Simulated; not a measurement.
A correction line for wB97X-V/def2-TZVPP: vertical ionisation energy

The vertical ionisation energy (cation less neutral) in eV of 7 molecular compounds of Zr: x at wB97X-V/def2-TZVPP, y at CCSD(T)/def2-TZVPP. Shapes, held fixed at every level: PBE0-D4/def2-TZVP. Flexible molecules stand in one conformer, not always the lowest. Programs: an electronic-structure code.

| molecule | x (eV) | y (eV) |
| --- | --- | --- |
| C2H9IN2OZr (SMILES C[N](C)[Zr]([NH2])([OH])[I]) | 8.33 | 8.34 |
| C2H7FO2SeZr (SMILES C[O][Zr]([OH])([F])[Se]C) | 8.42 | 8.40 |
| Zr(CH3)(OH)3 | 9.27 | ? |
| Zr(SeH)4 | 9.42 | 9.28 |
| Zr(CH3)4 | 9.48 | 9.43 |
| Zr(SeH)3F | 9.48 | 9.33 |
| C8H4Zr (SMILES C#[C][Zr]([C]#C)([C]#C)[C]#C) | 10.35 | 10.46 |

Task: Fit y = c + s·x to the known rows and predict y for Zr(CH3)(OH)3.

Result: 
1. Means of the 6 rows: x = 9.2467, y = 9.207.
2. Σ(Δx)² = 2.8799, Σ(Δx·Δy) = 2.9377, so the slope is 2.9377/2.8799 = 1.0201.
3. Intercept: 9.207 − (1.0201) × 9.2467 = -0.226. The largest residual of the fit is 0.13.
4. Zr(CH3)(OH)3: -0.226 + 1.0201 × 9.27 = 9.23 eV.

CCSD(T)/def2-TZVPP gives 9.21 eV, so the prediction is off by +0.02 eV, within the largest residual. Uncorrected, wB97X-V/def2-TZVPP misses Zr(CH3)(OH)3 by +0.06 eV, and the other rows by 0.08 on average. The line removes about 65 % of this miss, partly by chance. Left out in turn, the other rows are missed by 0.13 eV on average, worse than no correction. Cations run unrestricted. For atoms past krypton def2 sets carry core potentials with scalar relativity. Relativity is left out for Se. Outer-core shells of I, Se, Zr are correlated, in sets that cover them unevenly.

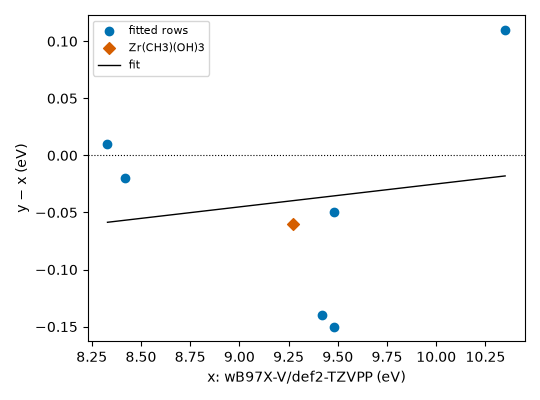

The correction y − x against x, with the fitted line and the withheld molecule.

Wall times with 8 to 17 atoms in the input: wB97X-V/def2-TZVPP single point (7 runs), 3.3 to 11 s each on 2 to 4 threads, plus one NVIDIA H100 GPU for 6 of the runs; CCSD(T)/def2-TZVPP single point (7 runs), 8.5 s to 6.6 min each on 2 to 4 threads, plus one NVIDIA H100 GPU for 6 of the runs. They ran on 2 to 4 threads of AMD EPYC 7R13 or Arm Neoverse V1 (where recorded), plus one NVIDIA H100 GPU for 12 of the runs. The times give a sense of scale, and aren't a controlled comparison. Some hosts and some GPUs were shared with other jobs. The program was a development build.
